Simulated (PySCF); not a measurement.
# CH2O (SMILES [CH2][O]): U-wB97X-V/STO-3G

Aim: the vertical triplet–singlet gap of CH2O at U-wB97X-V/STO-3G, from 2 runs. The job is set up through a Python script.

The results are computed with PySCF 2.14.0.

## 1. The system as given

CH2O: 4 atoms, total charge 0, spin state triplet. As SMILES, `[CH2][O]`. The shape is that of a GFN2-xTB optimisation.

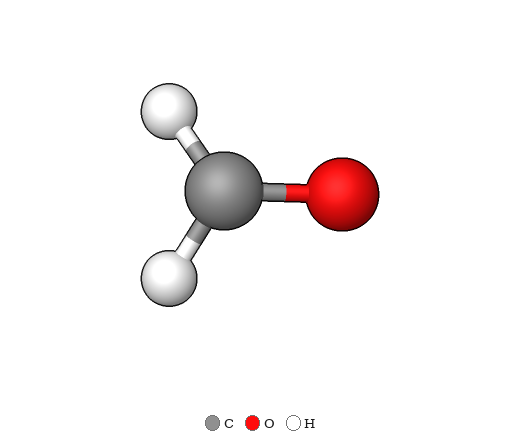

The structure, seen from a chosen angle (carbon grey, oxygen red, hydrogen white).

## 2. The energy at U-wB97X-V/STO-3G

Input file mol.xyz:

```xyz
4
CH2O
C      0.053560    -0.032980    -0.216490
O      0.971140     0.673500     0.315200
H     -0.951980     0.417180    -0.270270
H     -0.072720    -1.057700     0.171560
```

Input file calc.py:

```python
from pyscf import gto, dft

mol = gto.Mole()
mol.atom = 'mol.xyz'
mol.spin = 2
mol.basis = 'sto-3g'
mol.charge = 0
mol.verbose = 4
mol.max_memory = 1860
mol.build()

mf = dft.UKS(mol)
mf.xc = 'wb97x-v'
mf.nlcgrids.level = 1
mf.conv_tol = 1e-10
mf.grids.level = 5
mf.kernel()
if not mf.converged:
    mf = mf.newton().run(mf.mo_coeff, mf.mo_occ)

e_tot = mf.e_tot
print('Final energy', e_tot)
```

The run is started by

```sh
$ OMP_NUM_THREADS=1 python calc.py
```

Standard output:

```text
PySCF version 2.14.0

[INPUT] num. atoms = 4
[INPUT] num. electrons = 16
[INPUT] charge = 0
[INPUT] spin (= nelec alpha-beta = 2S) = 2
[INPUT] symmetry False subgroup None
[INPUT] Mole.unit = angstrom
[INPUT] Symbol           X                Y                Z      unit          X                Y                Z       unit  Magmom
[INPUT]  1 C      0.053560000000  -0.032980000000  -0.216490000000 AA    0.101213731232  -0.062323167588  -0.409106808707 Bohr   0.0
[INPUT]  2 O      0.971140000000   0.673500000000   0.315200000000 AA    1.835188628610   1.272730544895   0.595641674463 Bohr   0.0
[INPUT]  3 H     -0.951980000000   0.417180000000  -0.270270000000 AA   -1.798981476063   0.788355944646  -0.510736279686 Bohr   0.0
[INPUT]  4 H     -0.072720000000  -1.057700000000   0.171560000000 AA   -0.137420883778  -1.998763321952   0.324201413930 Bohr   0.0

[... 52 lines left out ...]
WARN: HOMO -0.0217124051204278 >= LUMO -0.248102637751579
[... 46 lines left out ...]
converged SCF energy = -112.838741111153  <S^2> = 2.0012179  2S+1 = 3.0008118
Final energy -112.83874111115266
```

Wall time 13 s (1 thread of Arm Neoverse V1, shared host); peak memory 0.18 GiB.

## 3. The singlet, same level

Input file calc.py:

```python
from pyscf import gto, dft

system = gto.M(
    atom='''
C      0.101214    -0.062323    -0.409107
O      1.835189     1.272731     0.595642
H     -1.798981     0.788356    -0.510736
H     -0.137421    -1.998763     0.324201
''',
    spin=0,
    max_memory=1860,
    unit='bohr',
    verbose=4,
    basis='sto-3g',
)

mf = dft.RKS(system, xc='wb97x-v')
mf.conv_tol = 1e-10
mf.grids.level = 5
mf.nlcgrids.level = 1
mf.kernel()
if not mf.converged:
    mf = mf.newton().run(mf.mo_coeff, mf.mo_occ)

e_final = mf.e_tot
print('E = %.10f Eh' % e_final)
```

The run is started by

```sh
$ OMP_NUM_THREADS=1 python calc.py
```

Standard output:

```text
PySCF version 2.14.0

[INPUT] num. atoms = 4
[INPUT] num. electrons = 16
[INPUT] charge = 0
[INPUT] spin (= nelec alpha-beta = 2S) = 0
[INPUT] symmetry False subgroup None
[INPUT] Mole.unit = bohr
[INPUT] Symbol           X                Y                Z      unit          X                Y                Z       unit  Magmom
[INPUT]  1 C      0.053560142226  -0.032979911316  -0.216490101228 AA    0.101214000000  -0.062323000000  -0.409107000000 Bohr   0.0
[INPUT]  2 O      0.971140196531   0.673500240831   0.315200172267 AA    1.835189000000   1.272731000000   0.595642000000 Bohr   0.0
[INPUT]  3 H     -0.951979748078   0.417180029292  -0.270269851996 AA   -1.798981000000   0.788356000000  -0.510736000000 Bohr   0.0
[INPUT]  4 H     -0.072720061502  -1.057699829630   0.171559780957 AA   -0.137421000000  -1.998763000000   0.324201000000 Bohr   0.0

[... 71 lines left out ...]
converged SCF energy = -112.908904864511
E = -112.9089048645 Eh
```

Run time: 11 s. Hardware: 1 thread of Arm Neoverse V1, shared host; peak memory 0.17 GiB.

## 4. Results

Level: U-wB97X-V/STO-3G.

| quantity | value |
| --- | --- |
| triplet: total energy | -112.83874 Eh |
| triplet: dipole moment | 0.84 D |
| triplet: HOMO energy (highest over α and β) | -5.04 eV |
| triplet: LUMO energy (lowest over α and β) | 1.78 eV |
| triplet: ⟨S²⟩ | 2.001 |
| singlet: total energy | -112.90890 Eh |
| singlet: dipole moment | 1.25 D |
| singlet: HOMO energy | -7.11 eV |
| singlet: LUMO energy | 3.62 eV |
| singlet: HOMO–LUMO gap | 10.74 eV |
| vertical energy of the singlet above the triplet | -1.909 eV |

At this shape the singlet lies 1.91 eV (44 kcal/mol) below the triplet. Mulliken charges (singlet) run from -0.13 on O2 to +0.07 on H3.
